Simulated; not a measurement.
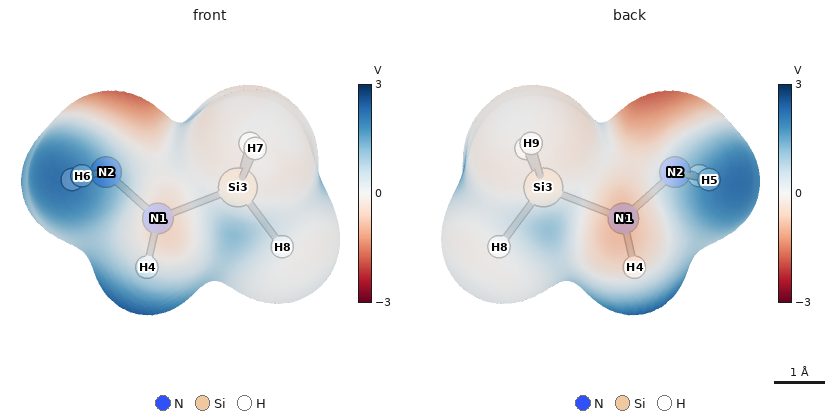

*H$_{6}$N$_{2}$Si (SMILES NN[SiH3]). The electrostatic potential painted on the density surface at 0.004 e/bohr³, seen from the front and from behind; the colour scale runs from red (negative) to blue (positive).*

Geometry: r2SCAN-D4/def2-SVP.

Method: isolated molecule in a Gaussian basis; Kohn-Sham density functional theory, functional PBE0.

```yaml
atoms:
  - { symbol: N, position_ang: [0.1999, 0.7626, -0.3433] }
  - { symbol: N, position_ang: [-0.0637, 1.1617, -1.6652] }
  - { symbol: Si, position_ang: [0.1245, -0.9345, -0.0083] }
  - { symbol: H, position_ang: [0.6147, 1.4451, 0.2902] }
  - { symbol: H, position_ang: [-0.7766, 1.8930, -1.6857] }
  - { symbol: H, position_ang: [0.7755, 1.5306, -2.1178] }
  - { symbol: H, position_ang: [1.0876, -1.7535, -0.8141] }
  - { symbol: H, position_ang: [0.4709, -1.0731, 1.4406] }
  - { symbol: H, position_ang: [-1.2404, -1.4901, -0.2561] }
```

> Which sites attract a positive test charge, and which a negative one?

A positive charge is drawn to the negative regions and a negative charge to the positive ones. The most negative region (about −1.7 V, or −39 kcal/mol for a unit charge) lies over N2, the most positive (about +2.4 V, or +55 kcal/mol for a unit charge) over H4. N2 is a likely acceptor of a hydrogen bond.

> How polar is the molecule by this calculation?

Its dipole moment is 2.26 D.

Time and hardware: the run behind this (9 atoms in its input) took 4.8 s (wall time) on one thread of Arm Neoverse V2. Command: `dft run input.yaml --threads 1 --pin off --max-ram 2610MiB --events-out events.jsonl --progress --plain --runs-dir runs`. The host was shared, and the program was a development build.
